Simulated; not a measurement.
## CH$_{7}$AlO: nudged elastic band

The run: nudged elastic band of CH$_{7}$AlO. Method and program: RKS BLYP-D4/6-31G*.

It belongs to a series of runs on one base structure; here: band between the two ends.

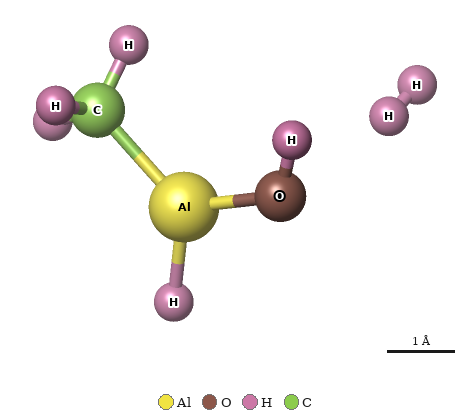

Figure 1. The starting structure (ball-and-stick view, seen on its broad side). Sticks mark near contacts. Bond lengths as drawn: Al–C 1.97 Å, Al–H 1.59 Å, Al–O 1.74 Å, C–H 1.10 to 1.11 Å, H–H 0.75 Å and H–O 0.98 Å.

Input file:
```yaml
crystal:
  periodic: [false, false, false]
  atoms:
    - { symbol: Al, position_ang: [-0.083559, -0.482329, -0.137044] }
    - { symbol: O, position_ang: [0.067352, -0.180573, 1.568743] }
    - { symbol: H, position_ang: [-0.724328, 0.099261, 2.068728] }
    - { symbol: H, position_ang: [1.285441, -0.936786, -0.815198] }
    - { symbol: C, position_ang: [-1.803011, -0.288273, -1.084677] }
    - { symbol: H, position_ang: [-2.456074, -1.164508, -0.914614] }
    - { symbol: H, position_ang: [-2.372688, 0.601506, -0.762477] }
    - { symbol: H, position_ang: [-1.646258, -0.209559, -2.175031] }
    - { symbol: H, position_ang: [0.232194, 3.07613, 1.881915] }
    - { symbol: H, position_ang: [0.303733, 2.33243, 1.809855] }
basis:
  gaussian: { orbitals: "6-31G*" }
hamiltonian:
  xc: blyp
  dispersion: d4
neb:
  order_check: false
  images: 5
  f_tol: 0.05
  max_iterations: 60
  final_atoms:
    - { symbol: Al, position_ang: [0.14263743, 0.49866576, -0.20721779] }
    - { symbol: O, position_ang: [-0.1749933, 0.20658076, 1.84125065] }
    - { symbol: H, position_ang: [-1.08672642, -0.12555454, 1.99584367] }
    - { symbol: H, position_ang: [1.37320234, -0.48317517, -0.50888404] }
    - { symbol: C, position_ang: [-1.66777905, -0.01904842, -0.85870119] }
    - { symbol: H, position_ang: [-1.94278076, -1.05895011, -0.59710234] }
    - { symbol: H, position_ang: [-2.47983495, 0.64200771, -0.5024239] }
    - { symbol: H, position_ang: [-1.7013699, 0.02657637, -1.96455761] }
    - { symbol: H, position_ang: [0.47218914, 2.07284393, -0.03135226] }
    - { symbol: H, position_ang: [-0.13174254, 1.0873527, 2.27334482] }
  initial_path:
    images:
      - { positions_ang: [[-0.083559, -0.482329, -0.137044], [0.067352, -0.180573, 1.568743], [-0.724328, 0.099261, 2.068728], [1.285441, -0.936786, -0.815198], [-1.803011, -0.288273, -1.084677], [-2.456074, -1.164508, -0.914614], [-2.372688, 0.601506, -0.762477], [-1.646258, -0.209559, -2.175031], [0.232194, 3.07613, 1.881915], [0.303733, 2.33243, 1.809855]] }
      - { positions_ang: [[-0.05813065, -0.33054187, -0.08428331], [0.04311746, -0.07881954, 1.76110582], [-0.78992771, 0.029583, 2.21293661], [1.30450109, -0.6629878, -0.79535083], [-1.77322625, -0.210705, -1.04401234], [-2.40276036, -1.09416361, -0.83250253], [-2.34712167, 0.68703392, -0.74871685], [-1.60142669, -0.16885665, -2.13457548], [0.1946448, 2.64104075, 1.41487182], [0.23313199, 2.03571578, 1.69072707]] }
      - { positions_ang: [[-0.0327023, -0.17875473, -0.03152262], [0.01888291, 0.02293392, 1.95346864], [-0.85552743, -0.04009501, 2.35714523], [1.32356117, -0.38918959, -0.77550365], [-1.7434415, -0.133137, -1.00334768], [-2.34944672, -1.02381921, -0.75039105], [-2.32155534, 0.77256184, -0.73495671], [-1.55659538, -0.1281543, -2.09411995], [0.1570956, 2.20595151, 0.94782864], [0.16253099, 1.73900156, 1.57159914]] }
      - { positions_ang: [[-0.00727396, -0.0269676, 0.02123807], [-0.00535163, 0.12468738, 2.14583146], [-0.92112714, -0.10977301, 2.50135384], [1.34262126, -0.11539139, -0.75565648], [-1.71365675, -0.055569, -0.96268302], [-2.29613308, -0.95347482, -0.66827958], [-2.295989, 0.85808977, -0.72119656], [-1.51176406, -0.08745195, -2.05366443], [0.1195464, 1.77086226, 0.48078547], [0.09192998, 1.44228735, 1.45247121]] }
      - { positions_ang: [[0.04269651, 0.14824352, -0.05491388], [-0.06189886, 0.15198518, 2.04430452], [-0.9763269, -0.11503352, 2.33285045], [1.35281495, -0.23798598, -0.673399], [-1.69836418, -0.04339547, -0.92802241], [-2.17834897, -0.98863325, -0.64455383], [-2.35727099, 0.78606241, -0.64827234], [-1.57496601, -0.04944251, -2.02396215], [0.23709398, 1.87152282, 0.31007289], [0.01737247, 1.3239758, 1.72609575]] }
      - { positions_ang: [[0.09266697, 0.32345464, -0.13106584], [-0.11844608, 0.17928297, 1.94277759], [-1.03152666, -0.12029403, 2.16434706], [1.36300865, -0.36058058, -0.59114152], [-1.68307162, -0.03122194, -0.8933618], [-2.06056487, -1.02379168, -0.62082809], [-2.41855297, 0.71403506, -0.57534812], [-1.63816796, -0.01143307, -1.99425988], [0.35464156, 1.97218338, 0.13936032], [-0.05718503, 1.20566425, 1.99972028]] }
      - { positions_ang: [[0.14263743, 0.49866576, -0.20721779], [-0.1749933, 0.20658076, 1.84125065], [-1.08672642, -0.12555454, 1.99584367], [1.37320234, -0.48317517, -0.50888404], [-1.66777905, -0.01904842, -0.85870119], [-1.94278076, -1.05895011, -0.59710234], [-2.47983495, 0.64200771, -0.5024239], [-1.7013699, 0.02657637, -1.96455761], [0.47218914, 2.07284393, -0.03135226], [-0.13174254, 1.0873527, 2.27334482]] }
```

Run on 1 thread of Arm Neoverse V2, 24 GiB of memory available, shared host.

Launch command:
```bash
dft run input.yaml --threads 1 --pin off --max-ram 2048MiB --backend cpu --events-out ev --progress --plain --runs-dir out
```

Log:
```
Engine: dft, aarch64-unknown-linux-gnu
Functional definition: BLYP
  parameter beta = 0.0042
  parameter a = 0.04918
  parameter b = 0.132
  parameter c = 0.2533
  parameter d = 0.349
  exchange = b88_x(beta = beta)
  correlation = lyp_c(a = a, b = b, c = c, d = d)
830 factors; their error is unknown
mean field evaluation 1: about -9780.3239 eV, gradient 8.1e1 eV
mean field evaluation 2: about -9718.3170 eV, gradient 1.7e2 eV
mean field evaluation 4: about -9793.3982 eV, gradient 1.3e1 eV
mean field evaluation 8: about -9793.8026 eV, gradient 1.7e-1 eV
mean field evaluation 16: about -9793.8027 eV, gradient 9.0e-6 eV
mean field -9793.80270220 eV, -359.9156108281 hartree, gradient 9.0e-6 eV, S^2 0.000000; 0 other end points of the search recorded, 0 dependent functions left out
the calculation of the forces begins
reference -9793.80306086 eV, -359.9156240086 hartree; 17, 17 occupied and 46, 46 virtual orbitals, 830 factors
830 factors; their error is unknown
mean field evaluation 32: about -9793.1701 eV, gradient 4.0e-5 eV
mean field -9793.17006949 eV, -359.8923620046 hartree, gradient 4.0e-5 eV, S^2 0.000000; 0 other end points of the search recorded, 0 dependent functions left out
[... from here on the field's lines of each further geometry are left out, up to the last ...]
NEB iter   1: max|band force component| = 3.604e0 eV/Å  barrier→ = 1.6766 eV  barrier← = 1.0788 eV  Δτ_max = 0.2000 Å  (178 SCF iters)
NEB iter   2: max|band force component| = 1.983e0 eV/Å  barrier→ = 1.0994 eV  barrier← = 0.5016 eV  Δτ_max = 0.2000 Å  (134 SCF iters)
NEB iter   3: max|band force component| = 3.618e0 eV/Å  barrier→ = 1.0903 eV  barrier← = 0.4926 eV  Δτ_max = 0.1003 Å  (141 SCF iters)
NEB iter   4: max|band force component| = 7.051e-1 eV/Å  barrier→ = 1.0828 eV  barrier← = 0.4851 eV  Δτ_max = 0.1386 Å  (131 SCF iters)
NEB iter   5: max|band force component| = 7.009e-1 eV/Å  barrier→ = 1.1866 eV  barrier← = 0.5889 eV  Δτ_max = 0.0908 Å  (129 SCF iters)
NEB iter   6: max|band force component| = 4.332e-1 eV/Å  barrier→ = 1.1168 eV  barrier← = 0.5191 eV  CI = image 4  Δτ_max = 0.1978 Å  (132 SCF iters)
NEB iter   7: max|band force component| = 7.102e-1 eV/Å  barrier→ = 1.2227 eV  barrier← = 0.6250 eV  CI = image 4  Δτ_max = 0.0982 Å  (130 SCF iters)
NEB iter   8: max|band force component| = 1.825e-1 eV/Å  barrier→ = 1.1523 eV  barrier← = 0.5546 eV  CI = image 4  Δτ_max = 0.1066 Å  (130 SCF iters)
NEB iter   9: max|band force component| = 9.759e-2 eV/Å  barrier→ = 1.1303 eV  barrier← = 0.5326 eV  CI = image 4  Δτ_max = 0.0775 Å  (132 SCF iters)
NEB iter  10: max|band force component| = 1.022e-1 eV/Å  barrier→ = 1.1249 eV  barrier← = 0.5271 eV  CI = image 4  Δτ_max = 0.0388 Å  (131 SCF iters)
NEB iter  11: max|band force component| = 5.597e-2 eV/Å  barrier→ = 1.1240 eV  barrier← = 0.5263 eV  CI = image 4  Δτ_max = 0.0777 Å  (132 SCF iters)
NEB iter  12: max|band force component| = 5.475e-2 eV/Å  barrier→ = 1.1217 eV  barrier← = 0.5239 eV  CI = image 4  Δτ_max = 0.0777 Å  (128 SCF iters)
NEB iter  13: max|band force component| = 6.692e-2 eV/Å  barrier→ = 1.1195 eV  barrier← = 0.5217 eV  CI = image 4  Δτ_max = 0.0389 Å  (129 SCF iters)
NEB iter  14: max|band force component| = 6.649e-2 eV/Å  barrier→ = 1.1182 eV  barrier← = 0.5205 eV  CI = image 4  Δτ_max = 0.0389 Å  (133 SCF iters)
NEB iter  15: max|band force component| = 5.635e-2 eV/Å  barrier→ = 1.1170 eV  barrier← = 0.5193 eV  CI = image 4  Δτ_max = 0.0389 Å  (131 SCF iters)
NEB iter  16: max|band force component| = 3.952e-2 eV/Å  barrier→ = 1.1158 eV  barrier← = 0.5181 eV  CI = image 4  Δτ_max = 0.0388 Å  (132 SCF iters)
NEB iter  17: max|band force component| = 3.952e-2 eV/Å  barrier→ = 1.1147 eV  barrier← = 0.5170 eV  CI = image 4  Δτ_max = 0.0578 Å  (26 SCF iters)
NEB iter  18: max|band force component| = 7.885e-2 eV/Å  barrier→ = 1.1132 eV  barrier← = 0.5155 eV  CI = image 4  Δτ_max = 0.0776 Å  (26 SCF iters)
NEB iter  19: max|band force component| = 6.155e-2 eV/Å  barrier→ = 1.1122 eV  barrier← = 0.5144 eV  CI = image 4  Δτ_max = 0.0776 Å  (128 SCF iters)
NEB iter  20: max|band force component| = 6.141e-2 eV/Å  barrier→ = 1.1114 eV  barrier← = 0.5136 eV  CI = image 4  Δτ_max = 0.0389 Å  (128 SCF iters)
NEB iter  21: max|band force component| = 6.988e-2 eV/Å  barrier→ = 1.1109 eV  barrier← = 0.5131 eV  CI = image 4  Δτ_max = 0.0194 Å  (131 SCF iters)
NEB iter  22: max|band force component| = 4.440e-2 eV/Å  barrier→ = 1.1107 eV  barrier← = 0.5129 eV  CI = image 4  Δτ_max = 0.0194 Å  (135 SCF iters)
NEB iter  23: max|band force component| = 5.476e-2 eV/Å  barrier→ = 1.1105 eV  barrier← = 0.5128 eV  CI = image 4  Δτ_max = 0.0389 Å  (27 SCF iters)
NEB iter  24: max|band force component| = 5.094e-2 eV/Å  barrier→ = 1.1103 eV  barrier← = 0.5126 eV  CI = image 4  Δτ_max = 0.0389 Å  (130 SCF iters)
the calculation of the forces begins
reference -9793.09765639 eV, -359.8897008725 hartree; 17, 17 occupied and 46, 46 virtual orbitals, 830 factors
830 factors; their error is unknown
mean field evaluation 960: about -9792.6548 eV, gradient 6.6e-3 eV
mean field -9792.65476449 eV, -359.8734248953 hartree, gradient 1.5e-5 eV, S^2 0.000000; 1 other end points of the search recorded, 0 dependent functions left out
the calculation of the forces begins
reference -9792.65509680 eV, -359.8734371073 hartree; 17, 17 occupied and 46, 46 virtual orbitals, 830 factors
NEB iter  25: max|band force component| = 4.707e-2 eV/Å  barrier→ = 1.1103 eV  barrier← = 0.5125 eV  CI = image 4  Δτ_max = 0.0000 Å  (266 SCF iters)
```

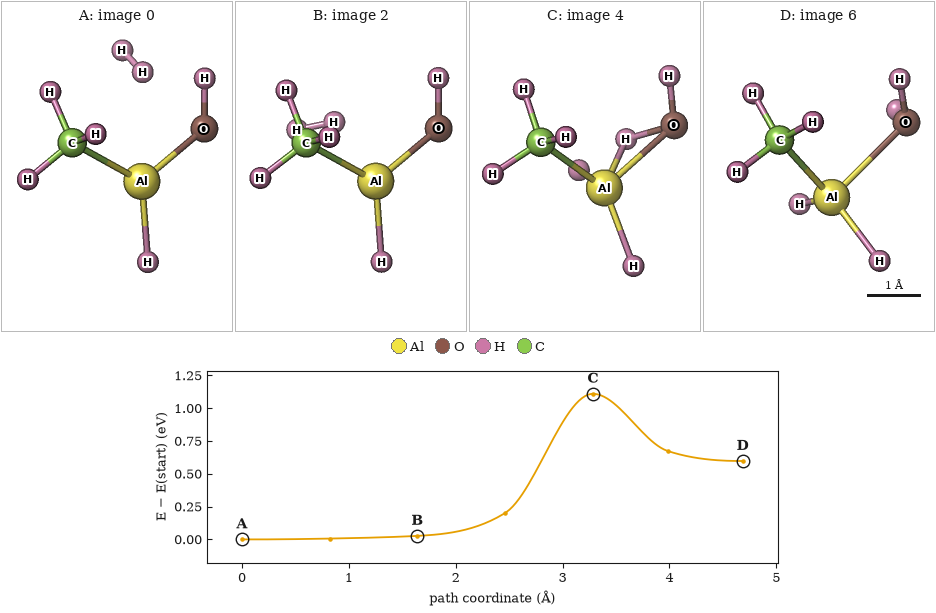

Figure 2. Images of the last band (counted from 0; ball-and-stick, seen at a tilt) above the energy along the path; the line is a cubic interpolation that uses the forces. The highest image is number 4, 1.110 eV above the start and 0.513 eV above the end (the climbing image); the end lies 0.598 eV above the start. The path is 4.68 Å long. The band converged in 25 iterations.

```
Total energy: -9792.95278540 eV, -359.8843769618 hartree
Atom 0 at     0.028297     0.176596    -0.005066 Å, force    -0.000484     0.001431    -0.002708 eV/Å
Atom 1 at    -0.097180     0.187201     1.922423 Å, force     0.001347    -0.000453     0.001477 eV/Å
Atom 2 at    -1.011134     0.158625     2.282522 Å, force    -0.000903     0.000859    -0.000680 eV/Å
Atom 3 at     1.413643    -0.438133    -0.491010 Å, force    -0.000689    -0.001174     0.000450 eV/Å
Atom 4 at    -1.705617    -0.066062    -0.909933 Å, force     0.003627    -0.002050     0.003788 eV/Å
Atom 5 at    -2.013262    -1.128303    -0.912211 Å, force    -0.000627     0.001010    -0.001048 eV/Å
Atom 6 at    -2.525043     0.513195    -0.448936 Å, force    -0.001339    -0.000388    -0.000346 eV/Å
Atom 7 at    -1.645786     0.245236    -1.968691 Å, force    -0.000062     0.001133    -0.000802 eV/Å
Atom 8 at     0.274516     1.880183     0.528093 Å, force    -0.001377     0.000359    -0.000342 eV/Å
Atom 9 at     0.084370     1.318761     1.443008 Å, force     0.000507    -0.000727     0.000212 eV/Å
Dipole moment:    -0.448922     0.017403     0.172878 e Å
this run last wrote the band of iteration 25 to [file]; this run last wrote the band within `neb.f_tol` of iteration 22 to [file]
```

The last band as extended XYZ (Å, eV, eV/Å):
```
10
Properties=species:S:1:pos:R:3:forces:R:3 image=0 energy=-9794.06273
Al   -0.0836   -0.4823   -0.1370    0.0092  -0.0078   0.0065
O     0.0674   -0.1806    1.5687   -0.0287   0.0119   0.0072
H    -0.7243    0.0993    2.0687    0.0298  -0.0116  -0.0158
H     1.2854   -0.9368   -0.8152   -0.0121   0.0037   0.0059
C    -1.8030   -0.2883   -1.0847   -0.0065   0.0083  -0.0067
H    -2.4561   -1.1645   -0.9146    0.0062   0.0028  -0.0008
H    -2.3727    0.6015   -0.7625    0.0026  -0.0101  -0.0032
H    -1.6463   -0.2096   -2.1750   -0.0013   0.0016   0.0071
H     0.2322    3.0761    1.8819    0.0044  -0.0286  -0.0025
H     0.3037    2.3324    1.8099   -0.0036   0.0298   0.0023
10
Properties=species:S:1:pos:R:3:forces:R:3 image=1 energy=-9794.05638
Al   -0.0684   -0.4603   -0.0285    0.0010   0.0444  -0.0089
O     0.0287   -0.3326    1.7018    0.0095  -0.0145   0.0079
H    -0.7778   -0.1201    2.2094   -0.0034   0.0080  -0.0083
H     1.3329   -0.7935   -0.7083   -0.0047  -0.0229  -0.0012
C    -1.7623   -0.1922   -1.0038    0.0024  -0.0211   0.0065
H    -2.3912   -1.1010   -0.9659   -0.0076   0.0024  -0.0134
H    -2.3689    0.6336   -0.5924    0.0003  -0.0030   0.0072
H    -1.5751    0.0282   -2.0693    0.0012  -0.0060  -0.0029
H     0.1752    2.9556    1.3567   -0.0011   0.0079   0.0121
H     0.2097    2.2296    1.5406    0.0021   0.0048   0.0009
10
Properties=species:S:1:pos:R:3:forces:R:3 image=2 energy=-9794.03590
Al   -0.0750   -0.3585    0.0978    0.0017  -0.0059   0.0119
O    -0.0588   -0.3771    1.8356    0.0264  -0.0188   0.0036
H    -0.8927   -0.2337    2.3222   -0.0130  -0.0042  -0.0098
H     1.3691   -0.5523   -0.5448   -0.0028  -0.0207  -0.0014
C    -1.7439   -0.1444   -0.9288   -0.0310  -0.0089  -0.0098
H    -2.2822   -1.1072   -1.0094   -0.0009   0.0007  -0.0160
H    -2.4458    0.5738   -0.4698    0.0039  -0.0010   0.0066
H    -1.5408    0.1984   -1.9587    0.0081  -0.0064   0.0030
H     0.2502    2.7133    0.8097   -0.0004   0.0385   0.0106
H     0.2228    2.1349    1.2862    0.0078   0.0268   0.0014
10
Properties=species:S:1:pos:R:3:forces:R:3 image=3 energy=-9793.86125
Al   -0.0488   -0.1373    0.1415   -0.0573  -0.2457   0.1050
O    -0.1119   -0.1731    1.8937   -0.0102  -0.2394  -0.0028
H    -0.9747    0.0222    2.3089   -0.0010  -0.0766   0.0157
H     1.3997   -0.3808   -0.4735   -0.0107   0.0279   0.0310
C    -1.7198   -0.0929   -0.8982   -0.0200  -0.0114  -0.0007
H    -2.1149   -1.1267   -0.9296   -0.0540   0.0017  -0.0438
H    -2.5100    0.5318   -0.4465    0.0024   0.0026   0.0080
H    -1.5932    0.2301   -1.9460    0.0517   0.0072   0.0172
H     0.2841    2.2067    0.5882    0.0200   0.2199   0.0422
H     0.1922    1.7674    1.2017    0.0791   0.3138  -0.1718
10
Properties=species:S:1:pos:R:3:forces:R:3 image=4 energy=-9792.95245
Al    0.0283    0.1766   -0.0051   -0.0005   0.0014  -0.0027
O    -0.0972    0.1872    1.9224    0.0013  -0.0005   0.0015
H    -1.0111    0.1586    2.2825   -0.0009   0.0009  -0.0007
H     1.4136   -0.4381   -0.4910   -0.0007  -0.0012   0.0004
C    -1.7056   -0.0661   -0.9099    0.0036  -0.0021   0.0038
H    -2.0133   -1.1283   -0.9122   -0.0006   0.0010  -0.0010
H    -2.5250    0.5132   -0.4489   -0.0013  -0.0004  -0.0003
H    -1.6458    0.2452   -1.9687   -0.0001   0.0011  -0.0008
H     0.2745    1.8802    0.5281   -0.0014   0.0004  -0.0003
H     0.0844    1.3188    1.4430    0.0005  -0.0007   0.0002
10
Properties=species:S:1:pos:R:3:forces:R:3 image=5 energy=-9793.38873
Al    0.0882    0.3670   -0.1453    0.0169   0.0825  -0.1018
O    -0.1246    0.2212    1.9205   -0.0048   0.0175  -0.0062
H    -1.0518    0.0911    2.2197   -0.0202  -0.0313  -0.0256
H     1.3788   -0.5146   -0.4954   -0.0183  -0.0302   0.0100
C    -1.6948   -0.0630   -0.9039   -0.0011  -0.0219   0.0114
H    -1.9656   -1.1342   -0.8658    0.0218   0.0212   0.0155
H    -2.5220    0.5105   -0.4459    0.0000  -0.0104   0.0138
H    -1.6922    0.2167   -1.9750   -0.0178  -0.0150  -0.0154
H     0.3565    1.9523    0.1825    0.0468   0.0135  -0.1360
H     0.0303    1.2003    1.9489   -0.0233  -0.0258   0.2343
10
Properties=species:S:1:pos:R:3:forces:R:3 image=6 energy=-9793.46499
Al    0.1426    0.4987   -0.2072   -0.0118   0.0223   0.0160
O    -0.1750    0.2066    1.8413   -0.0134  -0.0278   0.0017
H    -1.0867   -0.1256    1.9958    0.0058   0.0009  -0.0107
H     1.3732   -0.4832   -0.5089    0.0222  -0.0233  -0.0044
C    -1.6678   -0.0190   -0.8587   -0.0003  -0.0061  -0.0260
H    -1.9428   -1.0590   -0.5971   -0.0033   0.0031   0.0048
H    -2.4798    0.6420   -0.5024    0.0007  -0.0011   0.0085
H    -1.7014    0.0266   -1.9646   -0.0002   0.0018   0.0213
H     0.4722    2.0728   -0.0314   -0.0018   0.0119  -0.0015
H    -0.1317    1.0874    2.2733    0.0021   0.0183  -0.0097
```

Results in brief:

- outcome: converged
- highest image above the start: 1.110 eV
- highest image above the end: 0.512 eV
- wall time: 3.2 min
- peak memory: 0.12 GiB

Whether the highest image is a saddle point, and of what order, was not checked.
